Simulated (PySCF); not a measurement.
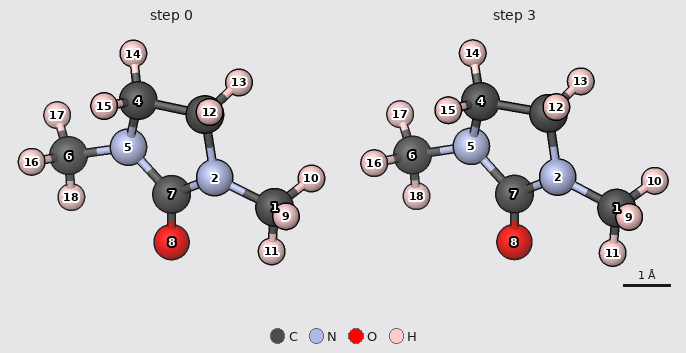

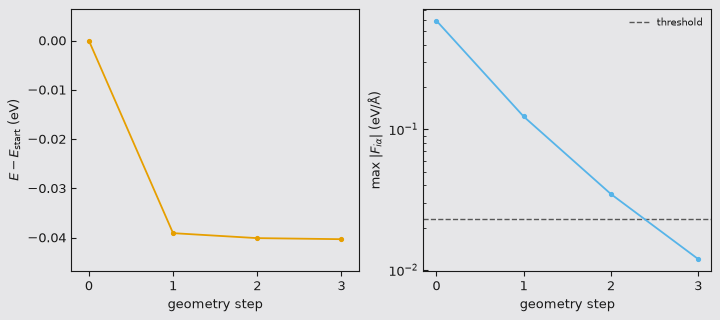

First and last geometry of a relaxation of C5H10N2O, with the history of the run. The picture is a ball-and-stick view, seen at a tilt.

The start comes from GFN2-xTB.

These are results of PySCF 2.14.0, density-fitted response routines, PBE0-D3(BJ)/def2-SVP geometry optimisation, gas phase, not measurements. 

What do the curves and the structures tell?

Answer. It converged. Over 3 geometry steps the energy falls by 0.040 eV. The largest force component goes from 0.59 to 0.012 eV/Å. The largest move after the best rigid fit is that of an H atom, 0.14 Å. Largest moves by element: H 0.14 Å, C 0.05 Å, N 0.02 Å, O 0.01 Å. Near-neighbour distances that change, for instance: C–N 1.371 → 1.381 Å, C–H 1.100 → 1.109 Å, C–N 1.435 → 1.431 Å.

```csv
step,"E − E(0), eV","largest force component, eV/Å"
0,0.0000,0.5919
1,-0.0391,0.1234
2,-0.0401,0.0347
3,-0.0403,0.0120
```

Cost: the PBE0-D3(BJ)/def2-SVP geometry optimisation behind this (18 atoms in its input) needed 45 s of wall time on one thread (processor not recorded).
